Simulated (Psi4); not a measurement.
**Single-point calculation, with input and output: CH$_{4}$FSi**

System: CH$_{4}$FSi, multiplicity 2, SMILES [CH2][SiH2]F.
Method: PBE0/6-31G*, UKS (Psi4 1.11).

The geometry comes from this level: PBE0-D4/def2-TZVP.

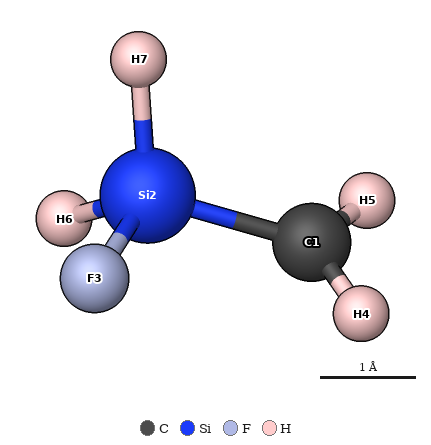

*The structure (ball-and-stick view, seen at a tilt; atoms are numbered from 1 in the order of the input).*

Bond lengths as drawn: C–H 1.09 Å, C–Si 1.83 Å, F–Si 1.60 Å and H–Si 1.49 Å.

### The input (run.py)
```python
import psi4

psi4.set_memory('1600 MB')
psi4.set_num_threads(1)
psi4.set_output_file('psi4.out', False)

molecule = psi4.geometry("""
0 2
C     -0.871900     0.281100    -0.615800
Si     0.588600    -0.157300     0.392500
F      0.652600    -1.749500     0.550500
H     -1.536000    -0.466000    -1.038500
H     -1.136000     1.310700    -0.837900
H      0.509900     0.430600     1.755300
H      1.854000     0.282500    -0.251700
symmetry c1
""")

psi4.set_options({
    'basis': '6-31G*',
    'reference': 'uks',
    'scf_type': 'df',
    'guess': 'sapgau',
})

e = psi4.energy("pbe0")
print(f'total energy {e:.8f} hartree = {e * 27.211386:.5f} eV')
```

Command:
```bash
python run.py
```

### What the program printed
```
Psi4 1.11 release

   => Loading Basis Set <=

    Name: 6-31G*
    Role: ORBITAL
    Keyword: BASIS

         ---------------------------------------------------------
                                   SCF
                              UKS Reference
                        1 Threads,   1525 MiB Core
         ---------------------------------------------------------

  ==> Geometry <==

    Molecular point group: c1
    Full point group: C1

    Geometry (in Angstrom), charge = 0, multiplicity = 2:

       Center              X                  Y                   Z               Mass
    ------------   -----------------  -----------------  -----------------  -----------------
         C           -1.159048606738     0.800018201656    -0.832828707481    12.000000000000
         SI           0.301451393262     0.361618201656     0.175471292519    27.976926534650
         F            0.365451393262    -1.230581798344     0.333471292519    18.998403162730
         H           -1.823148606738     0.052918201656    -1.255528707481     1.007825032230
         H           -1.423148606738     1.829618201656    -1.054928707481     1.007825032230
         H            0.222751393262     0.949518201656     1.538271292519     1.007825032230
         H            1.566851393262     0.801418201656    -0.468728707481     1.007825032230

  Running in c1 symmetry.

  Rotational constants: A =      0.71334  B =      0.24051  C =      0.19196 [cm^-1]
  Rotational constants: A =  21385.41279  B =   7210.30811  C =   5754.82592 [MHz]
  Nuclear repulsion =  107.849747886844682

  Charge       = 0
  Multiplicity = 2
  Electrons    = 33
  Nalpha       = 17
  Nbeta        = 16

  ==> Algorithm <==

  SCF Algorithm Type is DF.
  DIIS enabled.
  MOM disabled.
  Fractional occupation disabled.
  Guess Type is SAPGAU.
  Energy threshold   = 1.00e-06
  Density threshold  = 1.00e-06
  Integral threshold = 1.00e-12

  ==> Primary Basis <==

  Basis Set: 6-31G*
    Blend: 6-31G*
    Number of shells: 28
    Number of basis functions: 57
    Number of Cartesian functions: 57
    Spherical Harmonics?: false
    Max angular momentum: 2

  ==> DFT Potential <==

   => LibXC <=

    Version 7.1.2

   => Composite Functional: PBE0 <=

    PBE0 Hyb-GGA Exchange-Correlation Functional

    Deriv               =              1
    GGA                 =           TRUE
    Meta                =          FALSE

    Exchange Hybrid     =           TRUE
    MP2 Hybrid          =          FALSE

   => Exchange Functionals <=

    0.7500   Perdew, Burke & Ernzerhof

   => Exact (HF) Exchange <=

    0.2500               HF

   => Correlation Functionals <=

    1.0000   Perdew, Burke & Ernzerhof

   => LibXC Density Thresholds  <==

    XC_HYB_GGA_XC_PBEH:  1.00E-15

   => Molecular Quadrature <=

    Radial Scheme          =       TREUTLER
    Pruning Scheme         =           NONE
    Nuclear Scheme         =       TREUTLER

    Blocking Scheme        =         OCTREE
    BS radius alpha        =              1
    Pruning alpha          =              1
    Radial Points          =             75
    Spherical Points       =            302
    Total Points           =         152361
    Total Blocks           =           1189
    Max Points             =            256
    Max Functions          =             57
    Weights Tolerance      =       1.00E-15

   => Loading Basis Set <=

    Name: (6-31G* AUX)
    Role: JKFIT
    Keyword: DF_BASIS_SCF

   => Loading Basis Set <=

    Name: SAP_HELFEM_LARGE
    Role: ORBITAL
    Keyword: SAPGAU_BASIS

  ==> Integral Setup <==

  DFHelper Memory: AOs need 0.011 GiB; user supplied 0.902 GiB.
  SCF_SUBTYPE=INCORE selected. In-core MEM_DF algorithm will be used.
  Using in-core AOs.

  ==> MemDFJK: Density-Fitted J/K Matrices <==

    J tasked:                   Yes
    K tasked:                   Yes
    wK tasked:                   No
    Memory [MiB]:               923
    Algorithm:                 Core
    Schwarz Cutoff:           1E-12
    Mask sparsity (%):       0.2462
    Fitting Condition:        1E-10

   => Auxiliary Basis Set <=

  Basis Set: (6-31G* AUX)
    Blend: CC-PVDZ-JKFIT
    Number of shells: 120
    Number of basis functions: 392
    Number of Cartesian functions: 392
    Spherical Harmonics?: false
    Max angular momentum: 3

  Cached 100.0% of DFT collocation blocks in 0.216 [GiB].

  Minimum eigenvalue in the overlap matrix is 6.8292583879E-03.
  Reciprocal condition number of the overlap matrix is 1.1779734419E-03.
    Using symmetric orthogonalization.

  ==> Pre-Iterations <==

   -------------------------------------------------------
    Irrep   Nso     Nmo     Nalpha   Nbeta   Ndocc  Nsocc
   -------------------------------------------------------
     A         57      57      17      16      16       1
   -------------------------------------------------------
    Total      57      57      17      16      16       1
   -------------------------------------------------------

  ==> Iterations <==

                           Total Energy        Delta E     RMS |[F,P]|

   @DF-UKS iter   1:  -429.22615568177764   -4.29226e+02   1.28535e-02 DIIS/ADIIS
   @DF-UKS iter   2:  -429.28528390439283   -5.91282e-02   1.22568e-02 DIIS/ADIIS
   @DF-UKS iter   3:  -429.54467569189029   -2.59392e-01   1.68180e-03 DIIS/ADIIS
   @DF-UKS iter   4:  -429.54793610101564   -3.26041e-03   8.30186e-04 DIIS/ADIIS
   @DF-UKS iter   5:  -429.54871229763154   -7.76197e-04   2.63240e-04 DIIS/ADIIS
   @DF-UKS iter   6:  -429.54881822416718   -1.05927e-04   3.70910e-05 DIIS
   @DF-UKS iter   7:  -429.54882446827770   -6.24411e-06   8.84476e-06 DIIS
   @DF-UKS iter   8:  -429.54882486517397   -3.96896e-07   2.40567e-06 DIIS
   @DF-UKS iter   9:  -429.54882489122650   -2.60525e-08   4.12612e-07 DIIS
  Energy and wave function converged.

  ==> Post-Iterations <==

   Electrons on quadrature grid:
      Nalpha   =   16.9999757143 ; deviation = -2.429e-05
      Nbeta    =   15.9999713528 ; deviation = -2.865e-05
      Ntotal   =   32.9999470670 ; deviation = -5.293e-05

   @Spin Contamination Metric:   4.121699133E-03
   @S^2 Expected:                7.500000000E-01
   @S^2 Observed:                7.541216991E-01
   @S   Expected:                5.000000000E-01
   @S   Observed:                5.000000000E-01

    Orbital Energies [Eh]
    ---------------------

    Alpha Occupied:

       1A    -66.288938     2A    -24.763030     3A    -10.254309
       4A     -5.359720     5A     -3.696161     6A     -3.692645
       7A     -3.692365     8A     -1.199598     9A     -0.721656
      10A     -0.556264    11A     -0.466498    12A     -0.447280
      13A     -0.445578    14A     -0.429394    15A     -0.357629
      16A     -0.354155    17A     -0.259619

    Alpha Virtual:

      18A      0.027226    19A      0.078494    20A      0.127626
      21A      0.146254    22A      0.148213    23A      0.181762
      24A      0.224067    25A      0.233995    26A      0.319622
      27A      0.371606    28A      0.517346    29A      0.552315
      30A      0.569454    31A      0.620421    32A      0.679040
      33A      0.757628    34A      0.852455    35A      0.899236
      36A      0.914052    37A      0.955998    38A      0.972116
      39A      1.109463    40A      1.153828    41A      1.311171
      42A      1.334485    43A      1.349356    44A      1.640941
      45A      1.641777    46A      1.758448    47A      1.868665
      48A      1.880765    49A      2.004404    50A      2.025585
      51A      2.035841    52A      2.175047    53A      2.292836
      54A      2.872153    55A      2.969643    56A      4.083574
      57A      4.180390

    Beta Occupied:

       1A    -66.289211     2A    -24.763138     3A    -10.240040
       4A     -5.360064     5A     -3.696433     6A     -3.692978
       7A     -3.692910     8A     -1.199805     9A     -0.679614
      10A     -0.552208    11A     -0.462021    12A     -0.445572
      13A     -0.442029    14A     -0.423183    15A     -0.346018
      16A     -0.343985

    Beta Virtual:

      17A     -0.077794    18A      0.027492    19A      0.086132
      20A      0.135843    21A      0.152093    22A      0.167674
      23A      0.186432    24A      0.230832    25A      0.236639
      26A      0.330019    27A      0.372098    28A      0.520978
      29A      0.562217    30A      0.603651    31A      0.642869
      32A      0.710863    33A      0.764823    34A      0.861884
      35A      0.912829    36A      0.922938    37A      0.970186
      38A      0.991866    39A      1.116380    40A      1.159466
      41A      1.312418    42A      1.334637    43A      1.350312
      44A      1.642947    45A      1.712328    46A      1.814601
      47A      1.868954    48A      1.892651    49A      2.006066
      50A      2.026092    51A      2.099483    52A      2.206932
      53A      2.301715    54A      2.872250    55A      2.970821
      56A      4.101440    57A      4.199612

    Final Occupation by Irrep:
              A
    DOCC [    16 ]
    SOCC [     1 ]
    NA   [    17 ]
    NB   [    16 ]

  @DF-UKS Final Energy:  -429.54882489122650

   => Energetics <=

    Nuclear Repulsion Energy =            107.8497478868446819
    One-Electron Energy =                -808.7255498195872860
    Two-Electron Energy =                 300.1238584119895449
    DFT Exchange-Correlation Energy =     -28.7968813704733719
    Empirical Dispersion Energy =           0.0000000000000000
    VV10 Nonlocal Energy =                  0.0000000000000000
    Total Energy =                       -429.5488248912265021

  UHF NO Occupations:
  HONO-2 :   15  A 1.9997240
  HONO-1 :   16  A 1.9986246
  HONO-0 :   17  A 1.0000000
  LUNO+0 :   18  A 0.0013754
  LUNO+1 :   19  A 0.0002760
  LUNO+2 :   20  A 0.0002342
  LUNO+3 :   21  A 0.0001558

Computation Completed

Properties will be evaluated at   0.000000,   0.000000,   0.000000 [a0]

Properties computed using the SCF density matrix

 Multipole Moments:

 ------------------------------------------------------------------------------------
     Multipole            Electronic (a.u.)      Nuclear  (a.u.)        Total (a.u.)
 ------------------------------------------------------------------------------------

 L = 1.  Multiply by 2.5417464519 to convert [e a0] to [Debye]
 Dipole X            :          1.4225399           -1.7037847           -0.2812448
 Dipole Y            :         -4.0176807            4.5750282            0.5573475
 Dipole Z            :          1.2441525           -1.4740759           -0.2299233
 Magnitude           :                                                    0.6652816

 ------------------------------------------------------------------------------------

	total time  =         11 seconds =       0.18 minutes
```

### Standard output
```
total energy -429.54882489 hartree = -11688.61888 eV
```

### Summary

| quantity | value |
| --- | --- |
| outcome | converged |
| total energy | −429.548825 hartree |
| basis functions | 57 |
| ⟨S²⟩ | 0.754 |
| dipole moment | 1.69 D |
| hardware | 1 thread of Intel Xeon @ 2.50GHz (Skylake/Cascade Lake), 16 GiB of memory available, shared host |
| wall time | 14 s |
| peak memory | 0.44 GiB |
